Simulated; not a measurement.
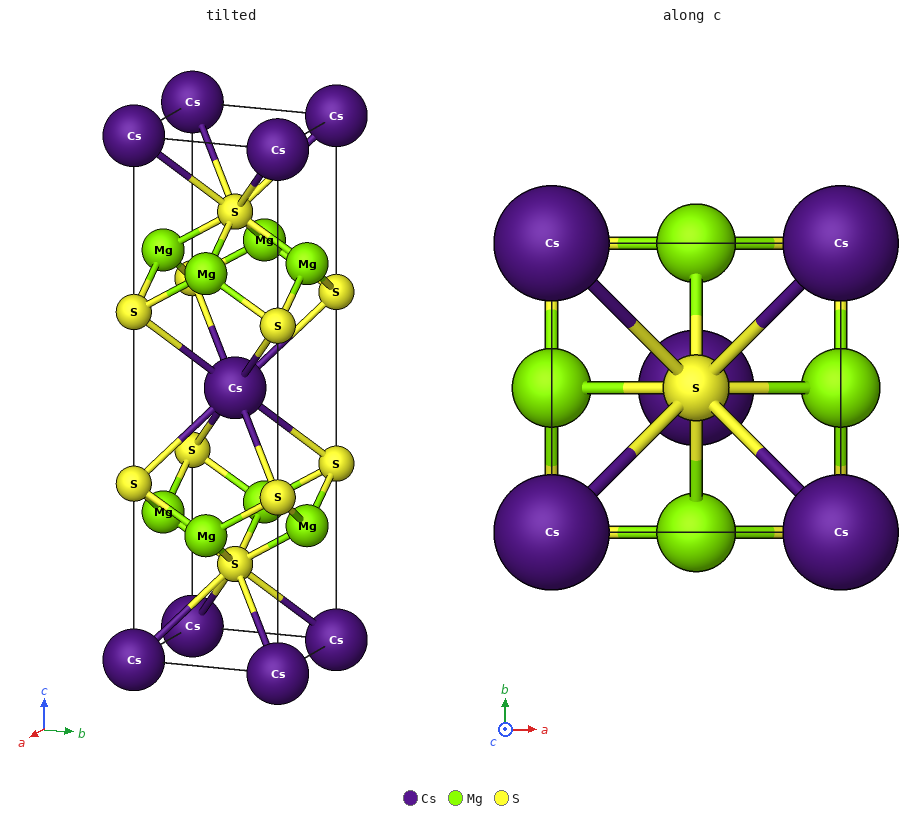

Structure drawing (ball-and-stick), viewed slightly off an axis and along the c axis. Atoms at the boundary of the conventional unit cell (the box) are drawn once for each face, edge or corner they touch. Cell: a = 4.24 Å, b = 4.24 Å, c = 14.69 Å, α = 90.00°, β = 90.00°, γ = 90.00°.

The geometry is that of a generated cell, made by putting these elements into a known structure type (the compound may or may not exist in this form), without relaxation. A calculation with the program used it as input.

Q: Describe the arrangement of the atoms.

A: It has the composition CsMg2S2. It is body-centred tetragonal, space group I4/mmm (No. 139). It belongs to the family called ThCr₂Si₂ type. In the cell are 2 Cs, 4 Mg, 4 S, which makes 2 formula units. About every Cs there are eight S in a distorted cubic arrangement at about 3.8 Å. The coordination shell of Mg holds four S in a distorted tetrahedral arrangement at about 2.5 Å. Around each S lie four Cs and four Mg (about 3.8 Å to Cs, 2.5 Å to Mg). With all bonds counted the structure is a three-dimensional framework. Leaving out the bonds to Cs, what remains is MgS layers parallel to (001).

Run with an electronic-structure code, DFT, PAW plane waves, PBEsol, spin-orbit and these settings: E_cut = 420 eV, k-points about 0.19 Å⁻¹ apart, Fermi-Dirac smearing of 0.1 eV, no moments seeded, so the run stays non-magnetic, spinor wavefunctions.

Q: Classify it as metallic or gapped, with the value.

A: A metal: bands cross the Fermi level.

Q: Predict the Bader charges.

A: Cs +0.64 e; Mg +1.57 e; S -1.89 e.

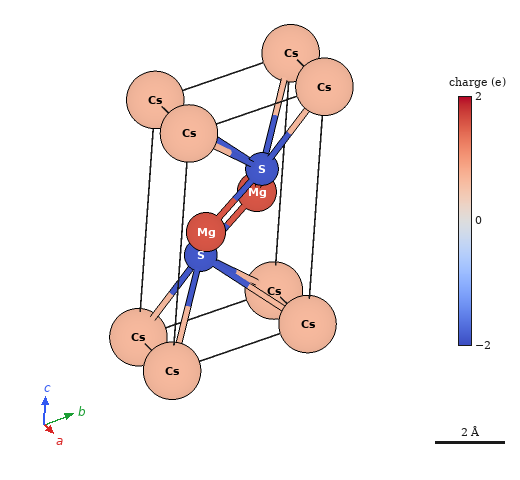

The atoms coloured by those charges. The run's cell of 5 atoms is drawn, so axes and origin can differ from the first picture.

Q: Is this an equilibrium geometry for the method given?

A: No. The largest force is 0.67 eV/Å, on S. The pressure is 2.2 GPa, so the cell would expand.

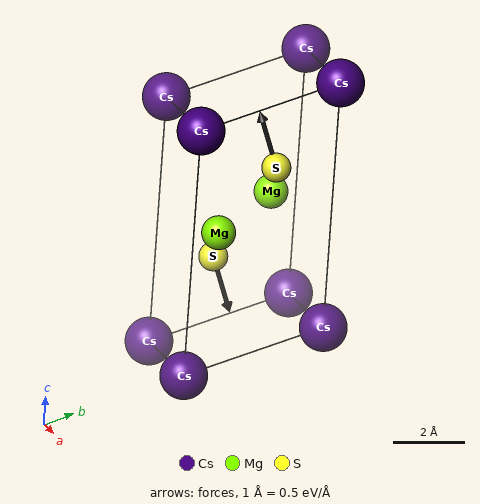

The forces as arrows. The run's cell of 5 atoms is drawn, so axes and origin can differ from the first picture.

Cost: the run behind this (5 atoms in its input) needed 63 s (wall time) on 2 threads (processor not recorded). The program was a development build.
